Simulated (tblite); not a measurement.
## Polarizability calculation, with input and output: SiPNH₄O

SiPNH₄O, SMILES O[SiH]1NP1, computed with GFN1-xTB, R-SCC (tblite 0.8.0).

The geometry comes from this level: GFN2-xTB.

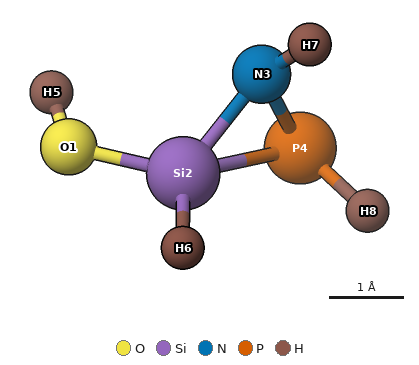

Figure 1. The structure (ball-and-stick view, seen at a tilt; atoms are numbered from 1 in the order of the input).

**Input file (job.py)**
```python
"""GFN1-xTB finite-field polarizability"""
import json
import numpy as np
from tblite.interface import Calculator
from tblite.library import ffi
from tblite.interface import symbols_to_numbers

symbols = list(map(str, np.loadtxt("start.xyz", skiprows=2, usecols=0, dtype=str, ndmin=1)))
numbers = np.array(symbols_to_numbers(symbols))
positions = np.loadtxt("start.xyz", skiprows=2, usecols=(1, 2, 3), ndmin=2) / 0.5291772

def dipole(field):
    calc = Calculator("GFN1-xTB", numbers, positions, charge=0, uhf=0)
    calc.set("verbosity", 0)
    calc.set("accuracy", 0.01)
    calc.add("electric-field", ffi.new("double[3]", list(field)))
    return calc.singlepoint()

F = 0.001  # field step, atomic units
wfn = dipole([0.0, 0.0, 0.0])
alpha = np.array([(dipole(F * v).get('dipole') - dipole(-F * v).get('dipole')) / (2 * F) for v in np.eye(3)])
print(f"E = {wfn.get('energy'):.8f} Eh")
print("polarizability tensor (bohr^3)")
for row in alpha:
    print("".join(f"{v:12.4f}" for v in row))
w = np.linalg.eigvalsh((alpha + alpha.T) / 2)
print("principal values", np.round(w, 3), " isotropic %.3f" % w.mean())
out = {k: np.asarray(wfn.get(k)).tolist() for k in ("energy", "gradient", "charges", "dipole", "orbital-energies", "orbital-occupations")}
out.update(symbols=symbols, positions=(positions * 0.529177210903).tolist(), alpha=alpha.tolist())
json.dump(out, open("results.json", "w"))
```

**File start.xyz**
```
8
start geometry
O     -0.421840     1.802720    -0.750530
Si     0.105550     0.615940     0.212720
N      0.354570    -0.886790    -0.590780
P     -0.998660    -1.285600     0.513990
H     -0.926640     1.594780    -1.533220
H      0.992550     1.253510     1.154830
H      1.163770    -1.477060    -0.682170
H     -0.269310    -1.617500     1.675140
```

Run on 1 thread of Intel Xeon @ 2.70GHz, 189 GiB of memory available, shared host.

Launched with:
```bash
python job.py
```

**Log**
```
E = -14.60338883 Eh
polarizability tensor (bohr^3)
     50.3217      6.6808      0.3962
      6.6807     72.3206      0.5080
      0.3962      0.5079     53.8111
principal values [48.441 53.805 74.208]  isotropic 58.818
```

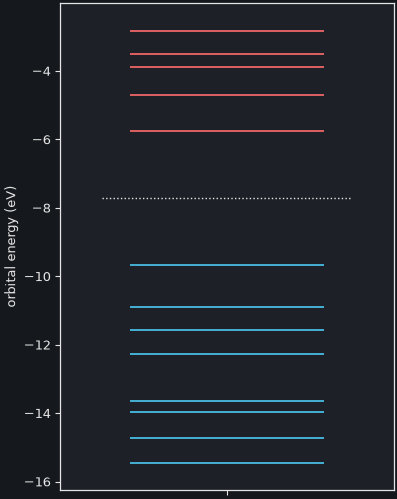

Figure 2. Orbital energies near the frontier; the dotted line parts filled from empty levels, and levels within 0.02 eV of each other stand side by side. Highest filled −9.68 eV, lowest empty −5.74 eV, 3.94 eV apart.

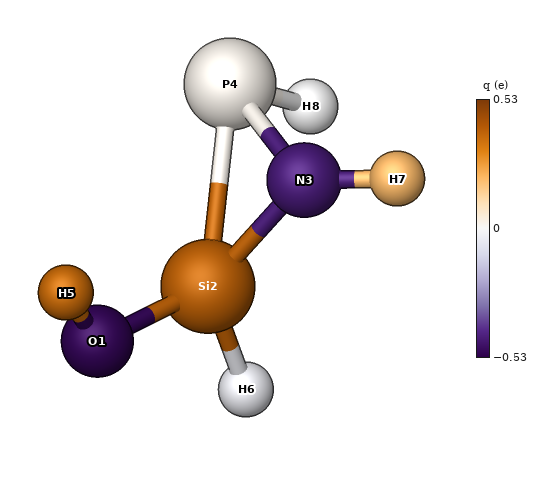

Figure 3. Mulliken charges, as the colour of each atom (ball-and-stick view, seen at a tilt; atoms are numbered from 1 in the order of the input). By element: O −0.50, Si +0.40, N −0.45, P +0.02 and H −0.03 to +0.37 e.

**Results in brief**

```csv
quantity,value
outcome,converged
total energy,−14.603389 hartree
basis functions,34
largest force,1.861 eV/Å
HOMO,−9.68 eV
LUMO,−5.74 eV
dipole moment,0.95 D
peak memory,0.067 GiB
```

Run time: the tblite run behind this (8 atoms in its input) needed 0.37 s of wall time on one thread of Intel Xeon at 2.7 GHz. The machine was shared with other jobs, which can slow a run.
